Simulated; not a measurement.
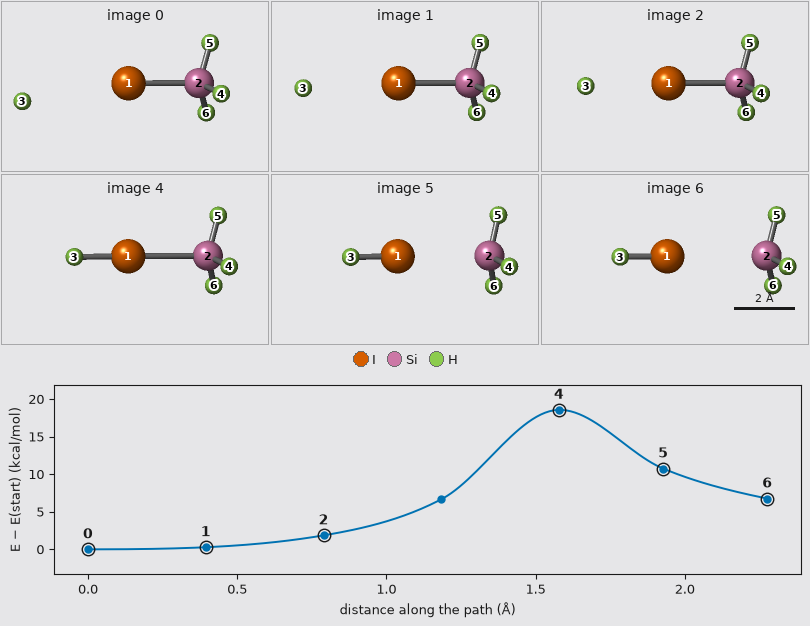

A nudged-elastic-band calculation for SiH$_{4}$I (multiplicity 2), made up of SiH$_{3}$I and H. Images are numbered from 0 (start) to 6 (end). The picture is a ball-and-stick view, seen at a tilt.

These are results of UHF/def2-SVP, not measurements. Set-up: 5 movable images; climbing image.

Read off the barrier and say what moves.

Answer. Breaking: I1–Si2 (2.44 → 2.76 at the top → 3.44 Å). Forming: I1–H3 (3.67 → 1.86 at the top → 1.63 Å). The energy climbs by 18.6 kcal/mol to image 4 and then falls by 11.8 kcal/mol, so the end point sits at +6.8 kcal/mol. The band converged in 8 iterations. The largest component of the band force went from 1.2 to 0.042 eV/Å. The climbing image converged on the top of the path. Its curvatures weren't checked. The largest force component is 0.40 eV/Å at the start and 0.68 eV/Å at the end; unless such forces sit on atoms held in place, that end is no minimum, and the barrier measured from it can be far off.

Limits of the set-up: the start holds two separate molecules, 3.7 Å apart at their closest, whose relative position is a soft coordinate and is computed without a dispersion correction; Hartree-Fock leaves out electron correlation.

Time and hardware: the run behind this (6 atoms in its input) took 26 s of wall time on 4 threads of Arm Neoverse V2. Command: `dft run in.yaml --threads 4 --pin off --events-out ev --progress --plain --max-ram 9574MiB`. The host was shared, so the time is rough. The program was a development build.
